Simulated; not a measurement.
## A series of single points on RaSi

System: RaSi (Pm-3m, 2 atoms in the cell).
Method: DFT PBEsol, scalar-relativistic, plane waves, PAW, no spin polarisation.

The 9 runs differ only in the geometry, by an even scaling of the cell at fixed fractional positions. The structure was built on a prototype by a generator; it need not be a known phase.

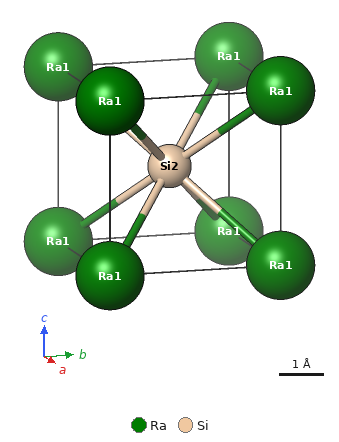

Figure 1. The structure of run 5 (ball-and-stick view of the cell of the calculation, seen slightly off an axis; atoms are numbered from 1 in the order of the input).

### Input of run 5
```yaml
crystal:
  lattice:
    - [4.0902994073, 0.0, 0.0]
    - [0.0, 4.0902994073, 0.0]
    - [0.0, 0.0, 4.0902994073]
  atoms:
    - { symbol: Ra, position: [0.0, 0.0, 0.0] }
    - { symbol: Si, position: [0.5, 0.5, 0.5] }
basis:
  ecutwfc: 600
  ecutrho_ratio: 5
kpoints:
  mp_grid: { grid: [8, 8, 8] }
hamiltonian:
  xc: pbesol
scf:
  occupations: { method: gaussian, width: 0.05 }
output:
  forces: true
  stress: true
  eigenvalues: true
```

Run 7 differs from it as follows:
```diff
-    - [4.0902994073, 0.0, 0.0]
-    - [0.0, 4.0902994073, 0.0]
-    - [0.0, 0.0, 4.0902994073]
+    - [4.1777303796, 0.0, 0.0]
+    - [0.0, 4.1777303796, 0.0]
+    - [0.0, 0.0, 4.1777303796]
```

### Results, with one run withheld

| run | volume per atom (Å³) | free energy per atom, from the lowest run given (meV) | pressure (GPa) |
| --- | --- | --- | --- |
| 1 | 32.242 | 1.33 | 0.66 |
| 2 | 32.900 | 0.00 | 0.00 |
| 3 | 32.958 | 0.01 | −0.06 |
| 4 | 33.558 | 1.25 | −0.60 |
| 5 | 34.216 | 4.83 | −1.14 |
| 6 | 34.635 | 8.23 | −1.46 |
| 7 | 36.458 | ? | ? |
| 8 | 38.377 | 69.89 | −3.63 |
| 9 | 39.445 | 95.60 | −4.06 |

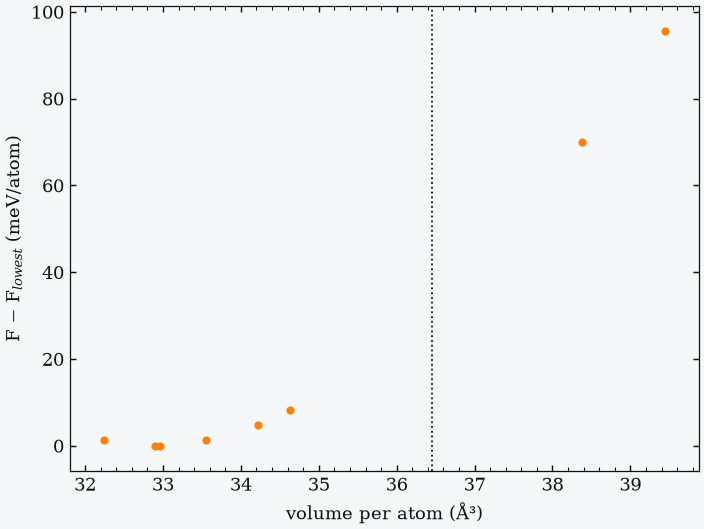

Figure 2. Free energy per atom of the runs given; the dotted line marks run 7.

What should run 7 give?

A cubic polynomial in V^(−2/3) (the Birch–Murnaghan form), fitted to the 8 runs given, misses them by under 0.01 meV per atom. With x = V^(−2/3) − 0.09409 Å⁻², it reads F = 8.3547 − 5070.4 x + 7.7469e+05 x² − 1.5141e+06 x³ (meV per atom). At run 7 it gives 31.96 meV per atom, and the run itself gives 31.92. The slope of the fit gives a pressure −dF/dV of −2.66 GPa there, and the run prints −2.66 GPa. The fit has its minimum at 32.900 Å³ per atom, where V d²F/dV² gives 31.2 GPa: the bulk modulus at this level, since symmetry fixes the shape and the positions.

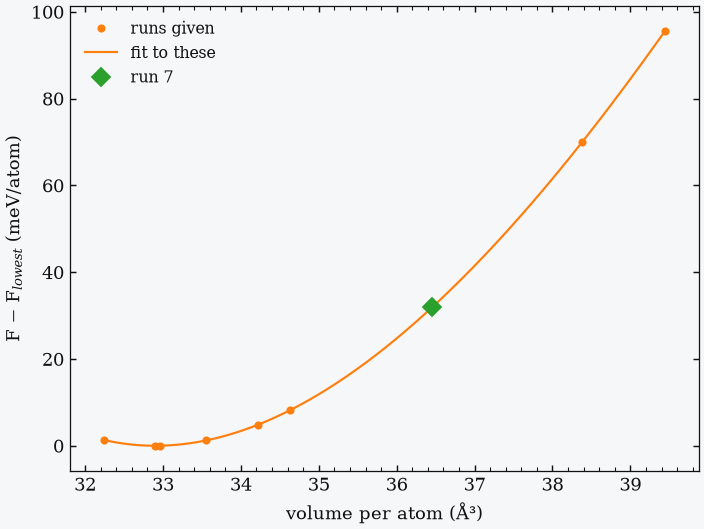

Figure 3. The fit and the withheld run.

### Output, shortened to warnings, some set-up lines, iterations and results (run 7)
```
Basis set: ecut = 600 eV, 2469 PW (Γ), exchange–correlation on 80×80×80 points (8 copies of the dense FFT grid, shifted against one another)
Symmetry: 48 space group operations
k-points: 35 of 512
Initial density: superposition of atomic densities (chi_scale 0.1, normalization cell, long waves kept (reshape's long-wave potential 0.00 eV rms))
[...]
SCF iter   1: F=—  HF=-15806.651746 eV  |F-HF|=—  |Δ(HF+E_count)|=         —  Δρ=1.20e-2  dr2=1.22e-1  ethr=3.10e-3  ⟨swp⟩=7.1  Hψ=3558  notcnv=0
SCF iter   2: F=—  HF=-15806.634031 eV  |F-HF|=—  |Δ(HF+E_count)|=   1.77e-2  Δρ=6.60e-3  dr2=3.47e-2  ethr=5.08e-4  ⟨swp⟩=2.1  Hψ=968  notcnv=0  defer=5
SCF iter   3: F=—  HF=-15806.634123 eV  |F-HF|=—  |Δ(HF+E_count)|=   9.18e-5  Δρ=1.06e-3  dr2=1.50e-3  ethr=1.44e-4  ⟨swp⟩=2.6  Hψ=823  notcnv=0  defer=5
SCF iter   4: F=—  HF=-15806.634403 eV  |F-HF|=—  |Δ(HF+E_count)|=   2.80e-4  Δρ=2.07e-4  dr2=5.63e-5  ethr=6.26e-6  ⟨swp⟩=2.0  Hψ=661  notcnv=0  defer=5
SCF iter   5: F=—  HF=-15806.634388 eV  |F-HF|=—  |Δ(HF+E_count)|=   1.47e-5  Δρ=4.48e-5  dr2=9.06e-7  ethr=2.34e-7  ⟨swp⟩=2.9  Hψ=786  notcnv=0  defer=5
SCF iter   6: F=-15806.634388 eV  HF=-15806.634388 eV  |F-HF|=2.61e-8  |Δ(HF+E_count)|=   2.27e-7  Δρ=9.64e-6  dr2=7.89e-8  ethr=4.17e-10  ⟨swp⟩=8.6  Hψ=3343  notcnv=0
SCF 1 converged in 6 iterations: F = -15806.634388 eV  dr2 = 7.89e-8
SCF converged after 6 iterations
Free energy (F): -15806.634388 eV
Harris-Foulkes:  -15806.634388 eV  (|F-HF|=2.61e-8)
Internal energy: -15806.632820 eV  (E = F + TS)
E sigma→0 (E₀):  -15806.633604 eV
Entropy (-TS):   -0.001569 eV (-0.784 meV/atom)
Fermi energy:    8.457701 eV
--- Per-component energies (eV) ---
  E_band       = -580.286860
  E_kinetic    = 361.143500
  E_local      = -3252.513109  (includes V_loc(G=0)·N_el)
  E_nonlocal   = 514.118355
  E_hartree    = 1230.470549
  E_xc         = -646.702008
  E_vxc        = -239.925228  (∫ρ·V_xc dr)
  E_paw        = -11758.139283  (= ΣΔE_a)
  E_vpaw       = -424.055885  (= ΣTr[D̂ρ^β])
  E_aug_tail   = 0.000230  (compensation charges beyond the density's cutoff)
  E_ewald      = -2255.260829
  E_core_change = 0.249775  (= ΣΔE_core)
  E_smearing   = -0.001569  (= −TS)
  E_closure    = 0.000000  (closes the sum)
  Σ components = -15806.634388   (vs F -15806.634388, Δ=0.00e0)
--- Forces (eV/Å), atoms counted from 1 ---
  atom   1  Ra    -0.00000000    -0.00000000     0.00000000
  atom   2  Si     0.00000000     0.00000000     0.00000000
  max |Σ_I F_I| component: 1.07e-30 eV/Å
--- Stress (GPa, compression-positive) ---
       -2.659514       0.000000       0.000000
        0.000000      -2.659514       0.000000
        0.000000       0.000000      -2.659514
  P = ⅓ Tr σ = -2.6595 GPa (-26.595 kbar)
```

Notes: Spin–orbit coupling is left out, which matters for Ra.

Cost: 9 timed runs behind this (PBEsol single point; inputs of 2 atoms) took 1.3 to 1.8 s of wall time each (median 1.4 s), on 4 threads of Arm Neoverse V2 (where recorded). Launch command of the longest: `dft run input.yaml --threads 4 --pin off --max-ram 4096MiB --backend cpu --events-out ev --progress --plain --runs-dir out`. Some hosts were shared, so the times are rough. The program was a development build.
